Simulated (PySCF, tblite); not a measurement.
# C₆H₁₂BFO: geometry, infrared bands and NMR shifts

What infrared bands and NMR shifts should C₆H₁₂BFO (`B[C@@]1(C)CC[C@H](CF)O1`) show?

The runs use tblite 0.8.0 and PySCF 2.14.0, with density-fitted response routines of our own; the level of theory stands in each step. All values are computed, except where a source is named. Atoms are numbered from 0 throughout.

**1. The molecule as given**

21 atoms, charge 0, multiplicity 1; geometry from: force field or distance geometry start.

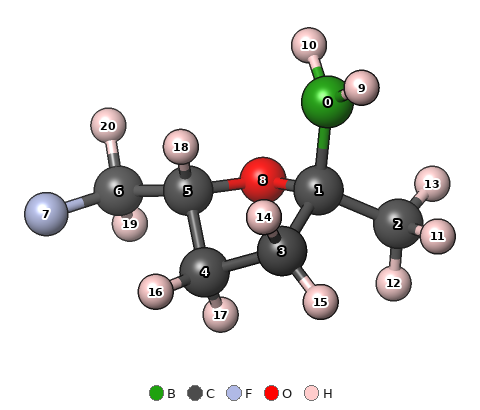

As it starts; boron green, carbon dark grey, fluorine light blue, oxygen red, hydrogen pink, atoms numbered; sticks join atoms by distance.

**2. Relaxing the molecule with GFN2-xTB**

The job: settings as JSON, then the geometry in Å.

```
{"job": {"kind": "relax", "xc": "GFN2-xTB", "basis": "xTB"}, "charge": 0, "multiplicity": 1}
B     -1.285400     0.400300     1.673500
C     -0.976000     0.163400     0.129800
C     -2.227900     0.020200    -0.677400
C     -0.170000     1.285000    -0.497300
C      1.090100     0.522100    -0.884400
C      1.120700    -0.455600     0.265500
C      2.183800    -1.513300     0.133600
F      3.460400    -0.975900     0.067000
O     -0.167600    -0.986900     0.105100
H     -1.802400     1.358000     2.100600
H     -1.165100    -0.529200     2.415200
H     -2.778400     1.003400    -0.711500
H     -2.047000    -0.213900    -1.744000
H     -2.925100    -0.751200    -0.299000
H      0.109700     1.988500     0.320600
H     -0.666500     1.752700    -1.324500
H      1.979300     1.179500    -0.910100
H      0.870700    -0.035600    -1.800700
H      1.196500     0.151900     1.198100
H      2.013700    -2.242300    -0.659700
H      2.177500    -2.104100     1.099000
```

Command:

```
> OMP_NUM_THREADS=1 python probes_run.py task.json out
```

One launch serves the whole session: the jobs run in the order shown.

The log of the run:

```text
step      E/eV     max force
  0    -788.12319    2.350
  1    -788.39882    0.839
  2    -788.47416    0.558
  3    -788.53468    0.488
  4    -788.58139    0.424
  5    -788.60169    0.264
  6    -788.61314    0.217
  7    -788.62352    0.242
  8    -788.63466    0.246
  9    -788.64586    0.243
 10    -788.65777    0.275
 11    -788.67211    0.276
 12    -788.68826    0.248
 13    -788.70272    0.251
 14    -788.71506    0.256
 15    -788.72792    0.273
 16    -788.74142    0.263
 17    -788.75412    0.229
 18    -788.76512    0.268
 19    -788.77521    0.257
 20    -788.78595    0.234
 21    -788.79779    0.244
 22    -788.80972    0.259
 23    -788.82160    0.231
 24    -788.83378    0.263
 25    -788.84482    0.216
 26    -788.85281    0.196
 27    -788.85749    0.142
 28    -788.86037    0.104
 29    -788.86266    0.100
 30    -788.86455    0.097
 31    -788.86605    0.116
 32    -788.86730    0.102
 33    -788.86852    0.095
 34    -788.86966    0.107
 35    -788.87053    0.073
 36    -788.87116    0.061
 37    -788.87177    0.064
 38    -788.87255    0.064
 39    -788.87354    0.077
 40    -788.87437    0.063
 41    -788.87510    0.062
 42    -788.87578    0.055
 43    -788.87634    0.044
 44    -788.87671    0.042
 45    -788.87697    0.037
 46    -788.87721    0.038
 47    -788.87746    0.037
 48    -788.87772    0.035
 49    -788.87796    0.033
 50    -788.87822    0.047
 51    -788.87856    0.054
 52    -788.87901    0.053
 53    -788.87960    0.066
 54    -788.88032    0.068
 55    -788.88113    0.060
 56    -788.88201    0.065
 57    -788.88301    0.069
 58    -788.88430    0.098
 59    -788.88597    0.102
 60    -788.88770    0.088
 61    -788.88899    0.083
 62    -788.88982    0.085
 63    -788.89033    0.079
 64    -788.89056    0.140
 65    -788.89163    0.066
 66    -788.89248    0.044
 67    -788.89420    0.063
 68    -788.89495    0.071
 69    -788.89547    0.046
 70    -788.89612    0.054
 71    -788.89671    0.067
 72    -788.89747    0.069
 73    -788.89827    0.064
 74    -788.89910    0.058
 75    -788.89980    0.063
 76    -788.90020    0.103
 77    -788.90086    0.047
 78    -788.90127    0.035
 79    -788.90152    0.037
 80    -788.90175    0.038
 81    -788.90197    0.034
 82    -788.90223    0.039
 83    -788.90251    0.039
 84    -788.90278    0.030
 85    -788.90299    0.029
 86    -788.90316    0.029
 87    -788.90331    0.027
 88    -788.90345    0.030
 89    -788.90359    0.025
 90    -788.90369    0.023
 91    -788.90377    0.019
 92    -788.90383    0.024
 93    -788.90392    0.030
 94    -788.90403    0.030
 95    -788.90415    0.023
 96    -788.90426    0.019
 97    -788.90437    0.019
 98    -788.90447    0.021
 99    -788.90460    0.026
100    -788.90475    0.030
101    -788.90494    0.029
102    -788.90516    0.034
103    -788.90537    0.033
104    -788.90551    0.026
105    -788.90559    0.016
106    -788.90564    0.014
107    -788.90569    0.015
108    -788.90571    0.012
109    -788.90573    0.007
```

Relaxation path: (not every step is listed)

```
step  energy from step 0 (eV)  largest force (eV/Å)
   0                   0.0000                2.3497
   1                  -0.2756                0.8393
   2                  -0.3510                0.5584
   3                  -0.4115                0.4875
   4                  -0.4582                0.4243
   5                  -0.4785                0.2638
   6                  -0.4900                0.2174
   7                  -0.5003                0.2422
   8                  -0.5115                0.2456
  17                  -0.6309                0.2287
  26                  -0.7296                0.1955
  35                  -0.7473                0.0735
  44                  -0.7535                0.0419
  53                  -0.7564                0.0664
  62                  -0.7666                0.0849
  71                  -0.7735                0.0669
  80                  -0.7786                0.0377
  89                  -0.7804                0.0247
  98                  -0.7813                0.0213
 104                  -0.7823                0.0261
 105                  -0.7824                0.0156
 106                  -0.7824                0.0140
 107                  -0.7825                0.0153
 108                  -0.7825                0.0116
 109                  -0.7825                0.0072
```

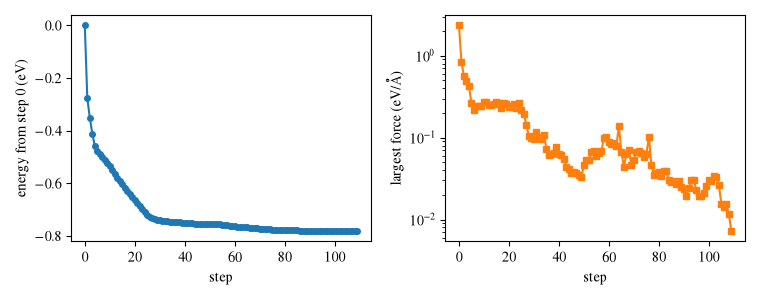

Energy and largest force along the relaxation.

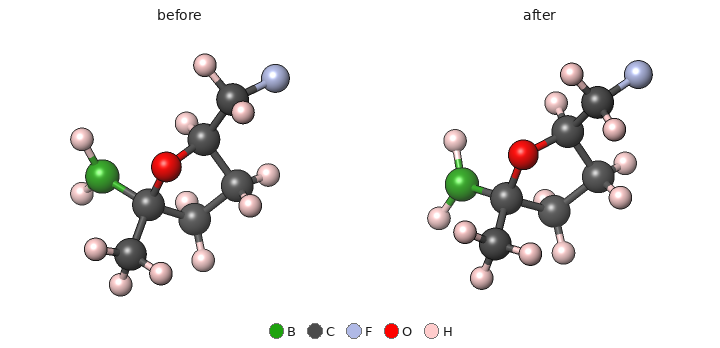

The geometry before (left) and after (right).

Close pairs (by a distance rule), those that changed most:

```
  bond  before (Å)  after (Å)  change (Å)
 C1–C3       1.517      1.567      +0.050
C2–H11       1.127      1.086      -0.041
 C1–O8       1.406      1.447      +0.041
C6–H20       1.132      1.093      -0.038
 C1–C2       1.496      1.531      +0.035
B0–H10       1.195      1.166      -0.029
 C4–C5       1.510      1.532      +0.022
C3–H14       1.114      1.093      -0.021
```

The final coordinates are the input of the step that follows.

**3. Infrared spectrum with GFN2-xTB**

The job: settings as JSON, then the geometry in Å.

```
{"job": {"kind": "ir", "xc": "GFN2-xTB", "basis": "xTB"}, "charge": 0, "multiplicity": 1}
B     -1.504840     0.791172     1.659933
C     -1.036514     0.174160     0.281552
C     -2.141734    -0.251468    -0.688815
C     -0.169857     1.331613    -0.322106
C      1.151811     0.655933    -0.674408
C      1.185166    -0.512653     0.315774
C      2.054141    -1.686777    -0.120157
F      3.379183    -1.331415    -0.088603
O     -0.143504    -0.957462     0.408529
H     -2.412115     1.523961     1.671886
H     -0.888880     0.578807     2.626749
H     -2.861978     0.551279    -0.817822
H     -1.716452    -0.516974    -1.654630
H     -2.652330    -1.124021    -0.289992
H     -0.010226     2.115393     0.423056
H     -0.662269     1.775842    -1.183744
H      2.013097     1.310947    -0.569041
H      1.121335     0.267011    -1.693501
H      1.542315    -0.155250     1.297819
H      1.821705    -1.991798    -1.144831
H      1.923026    -2.531357     0.561880
```

The log of the run:

```text
mode    cm-1     km/mol
  1      29.1      0.05
  2      70.4      5.20
  3     105.8      4.11
  4     144.1      8.36
  5     196.5      2.01
  6     222.9      2.51
  7     259.1      1.90
  8     282.3      1.41
  9     328.8      5.25
 10     411.6      2.66
 11     423.0      1.48
 12     452.4      4.32
 13     582.9      5.72
 14     610.8      6.63
 15     776.5      2.42
 16     805.8    153.58
 17     810.1     23.97
 18     842.8     19.09
 19     881.0      9.11
 20     922.1      2.94
 21     937.9      7.29
 22     947.2      2.37
 23    1018.3      2.65
 24    1050.5    107.65
 25    1056.0      2.67
 26    1096.2     29.81
 27    1105.0      4.69
 28    1117.3     36.22
 29    1136.1     58.04
 30    1149.7      5.69
 31    1159.7     34.18
 32    1189.6      6.05
 33    1199.9     16.68
 34    1234.8      1.73
 35    1268.1      3.79
 36    1272.8      9.19
 37    1288.1      0.78
 38    1315.4      9.92
 39    1342.9      4.33
 40    1392.7      3.73
 41    1446.2      1.54
 42    1468.8      0.17
 43    1479.3      3.49
 44    1486.0      1.35
 45    1499.5      2.54
 46    2665.1     72.01
 47    2709.8    107.39
 48    2821.1     63.92
 49    2950.5     24.58
 50    2957.1     28.07
 51    2968.3     19.97
 52    2988.8     38.87
 53    3019.7     16.33
 54    3024.6     40.52
 55    3030.4     24.82
 56    3046.1     35.11
 57    3049.1     21.18
```

Which atoms move in the most intense modes:

```
cm⁻¹  km/mol                       atoms
 806   153.6  H10 31 %, H9 31 %, B0 27 %
1050   107.7            C6 45 %, F7 33 %
1136    58.0   C5 17 %, C1 14 %, O8 12 %
2665    72.0           H9 55 %, H10 41 %
2710   107.4  H10 51 %, H9 37 %, B0 12 %
2821    63.9                    H18 93 %
2989    38.9                    H17 89 %
3025    40.5                    H12 83 %
```

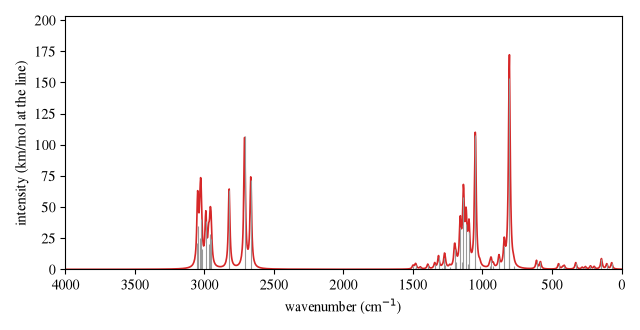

The infrared spectrum from these modes, unscaled. Lines are broadened to a width of 14 cm⁻¹ (Lorentzian).

**4. NMR shieldings: PBE0/pcSseg-1**

Settings changed since step 3:

```diff
@@ -1,2 +1,2 @@
-{"job": {"kind": "ir", "xc": "GFN2-xTB", "basis": "xTB"}, "charge": 0, "multiplicity": 1}
+{"job": {"kind": "nmr", "xc": "PBE0", "basis": "pcSseg-1"}, "charge": 0, "multiplicity": 1}
 B     -1.504840     0.791172     1.659933
```

Method: GIAO PBE0/pcSseg-1 NMR shielding, non-relativistic, gas phase.

The log of the run:

```text
coarse grid: 17216 points
cycle   1  E = -435.0299726185  dE =  1.031e+00  |g| = 6.952e-01  |ddm| = 3.907e+00
cycle   2  E = -434.9592110634  dE =  7.076e-02  |g| = 9.670e-01  |ddm| = 1.410e+00
cycle   3  E = -435.1189970701  dE = -1.598e-01  |g| = 1.004e-01  |ddm| = 9.386e-01
cycle   4  E = -435.1206261379  dE = -1.629e-03  |g| = 4.433e-02  |ddm| = 1.033e-01
cycle   5  E = -435.1209887675  dE = -3.626e-04  |g| = 1.121e-02  |ddm| = 4.279e-02
cycle   6  E = -435.1210095838  dE = -2.082e-05  |g| = 3.472e-03  |ddm| = 1.085e-02
cycle   7  E = -435.1210118537  dE = -2.270e-06  |g| = 6.123e-04  |ddm| = 2.697e-03
final grid: 165736 points
cycle   8  E = -435.1922644237  dE = -5.830e-05  |g| = 1.326e-02  |ddm| = 3.763e-02
cycle   9  E = -435.1922293193  dE =  3.510e-05  |g| = 1.941e-02  |ddm| = 2.296e-02
cycle  10  E = -435.1922999104  dE = -7.059e-05  |g| = 1.605e-03  |ddm| = 1.408e-02
cycle  11  E = -435.1923004645  dE = -5.541e-07  |g| = 3.283e-04  |ddm| = 1.902e-03
cycle  12  E = -435.1923004826  dE = -1.813e-08  |g| = 1.378e-04  |ddm| = 4.002e-04
cycle  13  E = -435.1923004857  dE = -3.074e-09  |g| = 2.982e-05  |ddm| = 1.195e-04
cycle  14  E = -435.1923004858  dE = -1.496e-10  |g| = 7.340e-06  |ddm| = 2.876e-05
converged SCF energy = -435.1923004858

GIAO shielding tensors (ppm)
atom      isotropic    diamagn.    paramagn.     s11        s22        s33       span
  0 B       21.532     193.788    -172.256    -42.846    -18.420    125.863    168.709
  1 C       97.866     245.384    -147.518     57.453     92.292    143.852     86.399
  2 C      158.634     245.286     -86.652    138.600    154.398    182.905     44.306
  3 C      160.401     252.472     -92.071    119.457    169.342    192.405     72.948
  4 C      153.052     250.546     -97.494    132.017    149.425    177.714     45.697
  5 C      105.215     245.628    -140.413     61.294    102.071    152.281     90.987
  6 C       96.905     242.495    -145.590     65.322     80.118    145.276     79.954
  7 F      430.950     469.150     -38.201    396.340    430.417    466.093     69.752
  8 O      245.492     400.786    -155.294    161.315    264.877    310.284    148.969
  9 H       24.616      30.871      -6.255     17.662     27.545     28.642     10.980
 10 H       24.254      30.861      -6.607     16.652     26.678     29.433     12.781
 11 H       30.356      29.847       0.509     25.967     27.578     37.524     11.557
 12 H       30.349      30.710      -0.361     26.314     29.888     34.846      8.532
 13 H       29.978      29.338       0.639     25.657     27.817     36.459     10.802
 14 H       30.530      32.602      -2.072     25.846     29.112     36.630     10.784
 15 H       30.481      32.443      -1.963     25.407     28.187     37.848     12.442
 16 H       29.583      30.933      -1.349     24.852     27.911     35.988     11.136
 17 H       30.086      32.221      -2.135     25.489     29.017     35.751     10.262
 18 H       27.582      31.756      -4.174     23.815     26.047     32.885      9.071
 19 H       27.221      29.227      -2.006     23.433     28.834     29.395      5.962
 20 H       26.577      28.425      -1.848     22.113     28.139     29.480      7.366
```

Wall time 89 s (1 thread of Arm Neoverse N1, shared host); peak memory 1 GiB.

The references, computed at this level on geometries of the same kind, shield at (ppm): 1H TMS 31.72, 13C TMS 186.9, 19F CFCl3 170.9, 17O H2O 336.1, 11B BF3·OEt2 100.1. Their shielding less the atom's gives the shift. The references are single molecules in the gas phase, so shifts against H2O, NH3, PH3, H3PO4 or CFCl3 are not on the usual liquid scales and can be off by tens of ppm. Atoms listed in one row are averaged.

```
        atoms                                     environment  σ (ppm)  δ (ppm)  δ scaled to CDCl3
           C6                             sp3 CH2 bonded to F     96.9     90.0               85.9
           C1  fully substituted sp3 carbon bonded to B and O     97.9     89.1               85.0
           C5                              sp3 CH bonded to O    105.2     81.7               77.8
           C4                               sp3 CH2 in a ring    153.1     33.9               31.1
           C2                                   methyl carbon    158.6     28.3               25.7
           C3                               sp3 CH2 in a ring    160.4     26.5               24.0
      H9, H10                 hydrogen on a boron bonded to C    24.44     7.28                  –
          H20              hydrogen on an sp3 CH2 bonded to F    26.58     5.14               4.95
          H19              hydrogen on an sp3 CH2 bonded to F    27.22     4.50               4.34
          H18               hydrogen on an sp3 CH bonded to O    27.58     4.13               4.00
          H16                hydrogen on an sp3 CH2 in a ring    29.58     2.13               2.12
          H17                hydrogen on an sp3 CH2 in a ring    30.09     1.63               1.64
H11, H12, H13                     hydrogen on a methyl carbon    30.23     1.49               1.51
          H15                hydrogen on an sp3 CH2 in a ring    30.48     1.24               1.27
          H14                hydrogen on an sp3 CH2 in a ring    30.53     1.19               1.22
           B0                          boron bonded to C, 2 H     21.5     78.5                  –
           F7                       fluorine on an sp3 carbon    430.9   -260.0                  –
           O8                                    ether oxygen    245.5     90.6                  –
```

The scaled column applies a straight-line fit of computed shieldings to shifts measured in CDCl3, and one for carbons that bear F (root-mean-square error 0.16 ppm for H, 1.9 ppm for C).

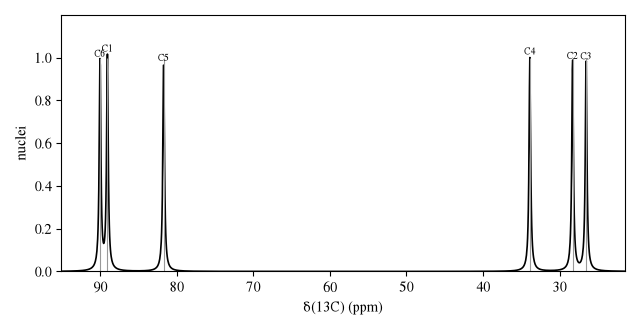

13C lines at the computed shifts, without couplings. Lines are broadened to a width of 0.25 ppm (Lorentzian).

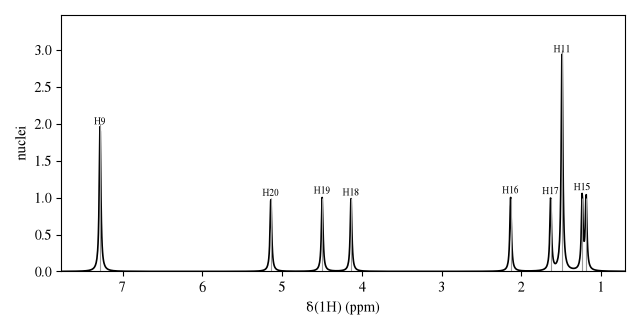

1H lines at the computed shifts, without couplings. Lines are broadened to a width of 0.02 ppm (Lorentzian).

Charges from the same density, by scheme (e):

```
atoms  Mulliken    IAO  Hirshfeld  ESP fit
   B0      0.22   0.05       0.15     0.17
   C1     -0.23   0.09       0.02     0.73
   C2     -0.14  -0.41      -0.13    -0.50
   C3     -0.23  -0.26      -0.06    -0.37
   C4     -0.15  -0.28      -0.08    -0.08
   C5     -0.03   0.08       0.03     0.33
   C6      0.24   0.04       0.02    -0.02
   F7     -0.34  -0.33      -0.12    -0.25
   O8     -0.51  -0.42      -0.14    -0.65
```

IAO charges:

B0 0.05; C1 0.09; C2 -0.41; C3 -0.26; C4 -0.28; C5 0.08; C6 0.04; F7 -0.33; O8 -0.42; H9 0.01; H10 0.02; H11 0.14; H12 0.14; H13 0.15; H14 0.14; H15 0.15; H16 0.15; H17 0.14; H18 0.12; H19 0.14; H20 0.15

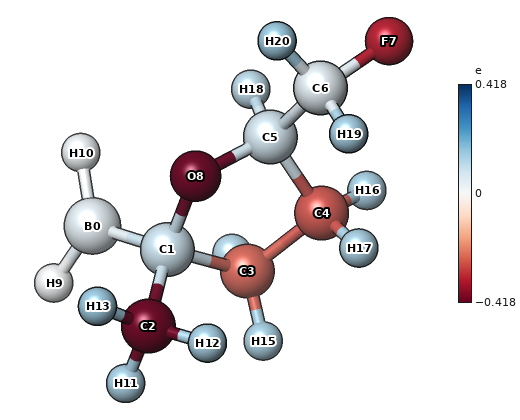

IAO charges, as colours on the atoms.

Mayer bond orders: B0–C1 0.94, C1–C2 1.03, C1–C3 0.97, C3–C4 1.04, C4–C5 0.98, C5–C6 1.03, C6–F7 0.89, C5–O8 0.92, O8–C1 0.84.

Ring of atoms C1, C3, C4, C5, O8: NICS(0) -8.1, NICS(1) -3.8, NICS(1)zz -5.0 ppm (means of both faces).

Orbitals, density, ELF and potential are computed afterwards from the orbital file.

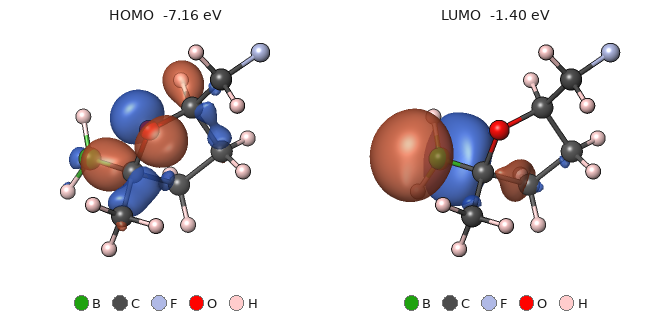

Frontier orbitals at PBE0/pcSseg-1; each surface holds 70 % of the orbital's density, blue and red mark the sign.

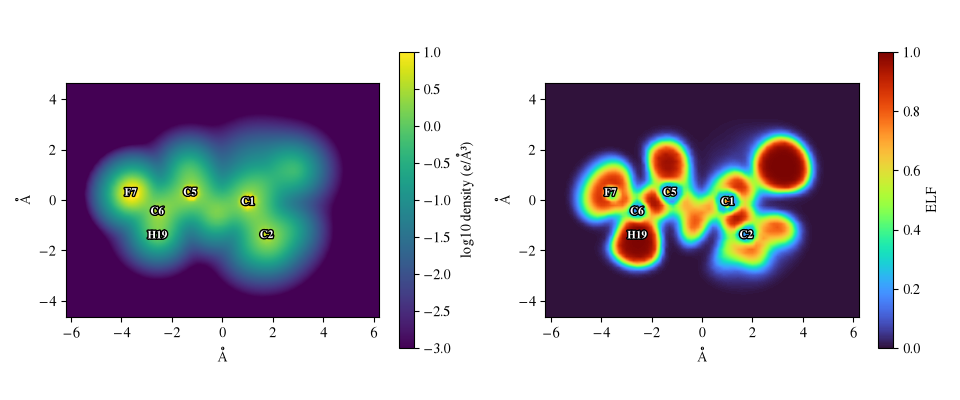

Density (left) and ELF (right) in a plane through or near 6 of the atoms.

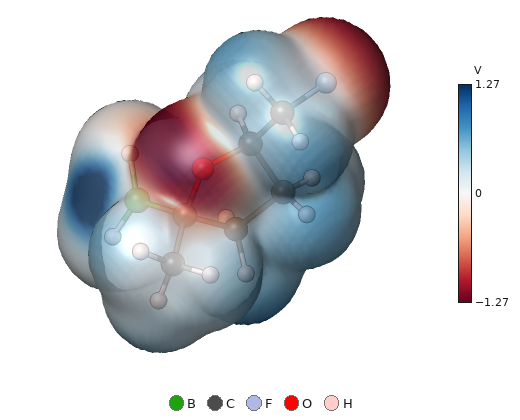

Electrostatic potential on the surface of density 0.002 e/bohr³; red is low, blue high. It runs from -1.27 V near O8 to 1.27 V near B0.

**5. Results**

| quantity | value |
| --- | --- |
| strongest single infrared mode (GFN2-xTB) | 806 cm⁻¹, 154 km/mol |
| zero-point energy (GFN2-xTB) | 107.3 kcal/mol |
| 13C shifts against TMS (PBE0/pcSseg-1) | 90.0, 89.1, 81.7, 33.9, 28.3, 26.5 ppm |
| 1H shifts against TMS (PBE0/pcSseg-1, means over atoms taken as alike) | 7.28, 5.14, 4.50, 4.13, 2.13, 1.63, 1.49, 1.24, 1.19 ppm |
| 11B shifts against BF3·OEt2 (PBE0/pcSseg-1) | 78.5 ppm |
| 19F shifts against CFCl3 (PBE0/pcSseg-1) | -260.0 ppm |
| 17O shifts against H2O (PBE0/pcSseg-1) | 90.6 ppm |
| surface potential, least and greatest | -1.27 V and 1.27 V |

**Reading.** Relaxing lowered the energy by 0.783 eV in 109 steps; the close pair that moved most is C1–C3, from 1.517 to 1.567 Å. All 57 modes are real, so the xTB geometry is a minimum. The strongest single mode, at 806 cm⁻¹, is spread over several atoms, H10, H9, B0 among them. Unscaled tight-binding wavenumbers are off by several per cent, some by more. Its intensities can rank the bands wrongly. At PBE0/pcSseg-1: Shielding is most anisotropic at B0 (span 169 ppm, paramagnetic term -172 ppm). By nearest atom (PBE0/pcSseg-1), the HOMO sits on O8 53 %; C1 10 % and the LUMO on B0 50 %; H9, H10 about 15 % each.
